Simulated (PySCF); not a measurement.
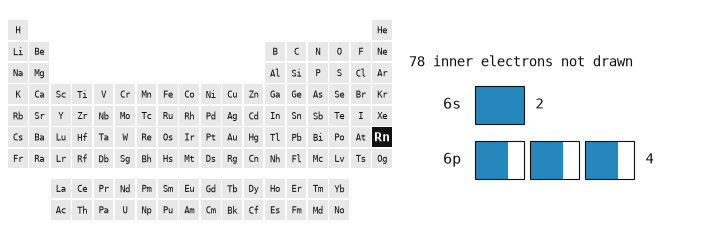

Left, the place of radon in the periodic table; right, the outer shells of the nominal configuration: a box for each of the 2l + 1 orbitals, shaded by the share of the shell that is filled, with the electron count at the right.

**Atomic calculation, with input and output: Rn²⁺**

System: Rn²⁺, configuration 1s2 2s2 2p6 3s2 3p6 3d10 4s2 4p6 4d10 4f14 5s2 5p6 5d10 6s2 6p4, multiplicity 3.
Method: unrestricted HF, aug-cc-pVQZ-PP with ECP60, scalar-relativistic core potential (PySCF).

### Input
```python
from pyscf import gto, scf, dft, mp, cc
mol = gto.M(atom="Rn 0 0 0", charge=2, spin=2, symmetry="D2h",
            basis="aug-cc-pVQZ-PP",
            ecp="aug-cc-pVQZ-PP")
mf = scf.UHF(mol)
mf.irrep_nelec = {'Ag': (4, 4), 'B1g': (1, 1), 'B2g': (1, 1), 'B3g': (1, 1), 'B1u': (2, 1), 'B2u': (2, 2), 'B3u': (2, 1)}
mf.kernel()
```

The script is an equivalent of what the driver set up; the driver started from orbitals of its own, so the log can be shorter than this script's would be, and it computed the properties (radii, ⟨L²⟩, response) afterwards. It held the occupations shell by shell, which the script's counts by irreducible representation don't always enforce.

### The program's output (extracts)
```
damping factor = 0
level_shift factor = 0
DIIS = <class 'pyscf.scf.diis.CDIIS'>
diis_start_cycle = 1
diis_space = 10
diis_damp = 0
SCF conv_tol = 1e-09
SCF conv_tol_grad = None
number electrons alpha = 13  beta = 11
cycle= 1 E= -286.455732048476  delta_E= -0.00544  |g|= 0.0266  |ddm|= 0.105
cycle= 2 E= -286.456304131783  delta_E= -0.000572  |g|= 0.00989  |ddm|= 0.0317
cycle= 3 E= -286.456401418694  delta_E= -9.73e-05  |g|= 0.000868  |ddm|= 0.0192
cycle= 4 E= -286.456402198009  delta_E= -7.79e-07  |g|= 0.000165  |ddm|= 0.00217
cycle= 5 E= -286.456402211478  delta_E= -1.35e-08  |g|= 3.66e-05  |ddm|= 0.000419
cycle= 6 E= -286.45640221227  delta_E= -7.92e-10  |g|= 5.35e-06  |ddm|= 0.000102
converged SCF energy = -286.45640221227  <S^2> = 2.00859  2S+1 = 3.0057212
```

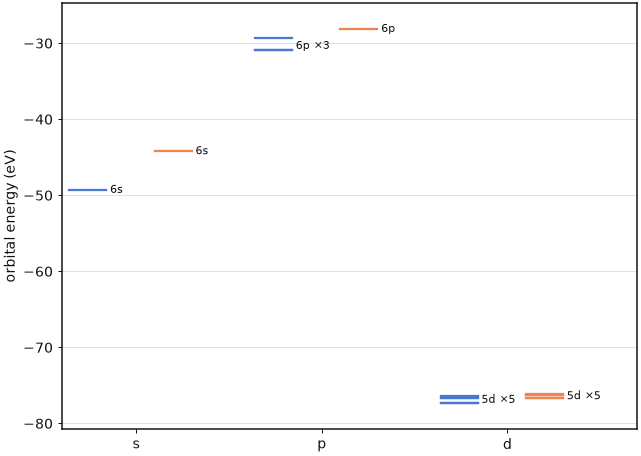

Orbital energies of the mean field, from the top down to −77.3 eV, by angular momentum, α spin at the left of each column and β at the right; ×n counts the orbitals under one label. The highest filled orbital is 6p β at −28.2 eV, the lowest empty one p β at −18.2 eV.

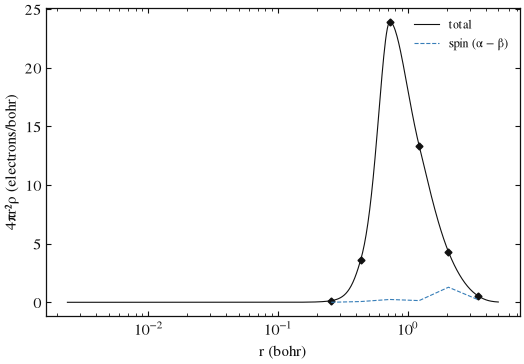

Spherically averaged radial density 4πr²ρ of the mean field (valence electrons alone, under a core potential) and its spin part; markers are the stored points, which are sparse, and the line is a monotone interpolation between them. The largest stored value is 23.9 electrons/bohr at r = 0.73 bohr. Root-mean-square radii of the shells: 5s 0.829, 5p 0.932, 5d 1.15, 6s 1.95, 6p 2.38 bohr.

### Results in brief

- outcome: converged
- total energy (valence electrons, under a core potential): −286.456402 hartree
- ⟨S²⟩: 2.009
- ⟨L²⟩: 2.04
- SCF iterations: 6
- hardware: 1 CPU thread, shared host
- CPU time: 0.81 s (integrals apart)
